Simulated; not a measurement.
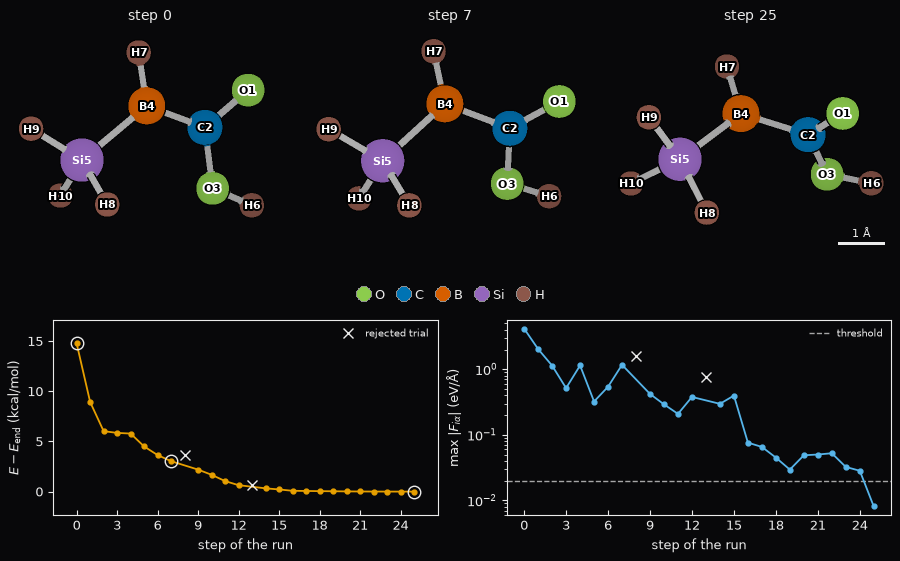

Frames of a relaxation of CH5BO2Si, marked on the history of the run. Style: ball-and-stick. Shown at a tilt.

The run was meant to prepare an end point of a later path (hydrogen shift) calculation, from a guessed geometry; whether the relaxed structure still is that end point isn't judged here.

Level of theory: RKS PBE-D4/6-31G.

Input
```yaml
crystal:
  periodic: [false, false, false]
  atoms:
    - { symbol: O, position_ang: [0.2384, -2.6589, 0.1941] }
    - { symbol: C, position_ang: [0.2173, -1.3706, 0.3578] }
    - { symbol: O, position_ang: [0.7211, -0.8409, 1.5175] }
    - { symbol: B, position_ang: [-0.2671, -0.4063, -0.7484] }
    - { symbol: Si, position_ang: [-0.3109, 1.5049, -0.5314] }
    - { symbol: H, position_ang: [1.1209, -1.435, 2.252] }
    - { symbol: H, position_ang: [-0.7653, -0.869, -1.7341] }
    - { symbol: H, position_ang: [1.1152, 1.9793, -0.3526] }
    - { symbol: H, position_ang: [-0.8964, 2.1729, -1.6558] }
    - { symbol: H, position_ang: [-1.0899, 1.8724, 0.7039] }
basis:
  gaussian: { orbitals: "6-31G" }
hamiltonian:
  xc: pbe
  dispersion: d4
relax:
  f_tol: 0.02
  max_steps: 50
output:
  orbitals: {}
```

Launched with:
```bash
dft run input.yaml --threads 1 --pin off --max-ram 2048MiB --backend cpu --events-out ev --progress --plain --runs-dir out
```

> What happens along the run?

The energy falls by 14.8 kcal/mol in 23 accepted moves (25 points after the start). The largest force component goes from 4.2 to 0.0081 eV/Å. The line search rejected the trial steps at points 8, 13 of the run, counted from 0. The atom that moves furthest after the best rigid fit is O1 (1.45 Å). By element the largest moves are O 1.45 Å, H 1.24 Å, B 0.55 Å, C 0.21 Å, Si 0.14 Å. Among the contacts that change: B4–Si5 1.924 → 2.025 Å, Si5–H9 1.433 → 1.517 Å, O1–C2 1.299 → 1.259 Å, O3–H6 1.026 → 0.998 Å. Bond angles that change, for instance: C2–O3–H6 121.7° → 110.3°, O1–C2–B4 122.3° → 114.9°, B4–Si5–H8 107.7° → 114.0°. Among other motions, groups turn about C2–B4 by about 85°, B4–Si5 by about 55°. From step 0 to 7: O1 moves most (0.81 Å), energy −11.7 kcal/mol. From step 7 to 25: O and H atoms move most (0.75 Å), energy −3.03 kcal/mol.

```tsv
step	E − E(0), kcal/mol	largest force component, eV/Å	note
0	0.00	4.1607	
1	-5.84	2.0324	
2	-8.74	1.1364	
3	-8.92	0.5164	
4	-8.98	1.1438	
5	-10.27	0.3225	
6	-11.13	0.5417	
7	-11.74	1.1682	
8	-11.14	1.5924	rejected
9	-12.58	0.4208	
10	-13.09	0.2919	
11	-13.72	0.2090	
12	-14.13	0.3784	
13	-14.11	0.7536	rejected
14	-14.45	0.2973	
15	-14.56	0.3972	
16	-14.69	0.0762	
17	-14.71	0.0655	
18	-14.72	0.0451	
19	-14.74	0.0296	
20	-14.75	0.0489	
21	-14.76	0.0502	
22	-14.76	0.0525	
23	-14.77	0.0325	
24	-14.77	0.0284	
25	-14.77	0.0081
```

The PBE-D4/6-31G relaxation behind this (10 atoms in its input) needed 67 s (wall time) on one thread of Arm Neoverse V2, with a peak memory of 0.15 GiB. The host was shared, and the program was a development build.
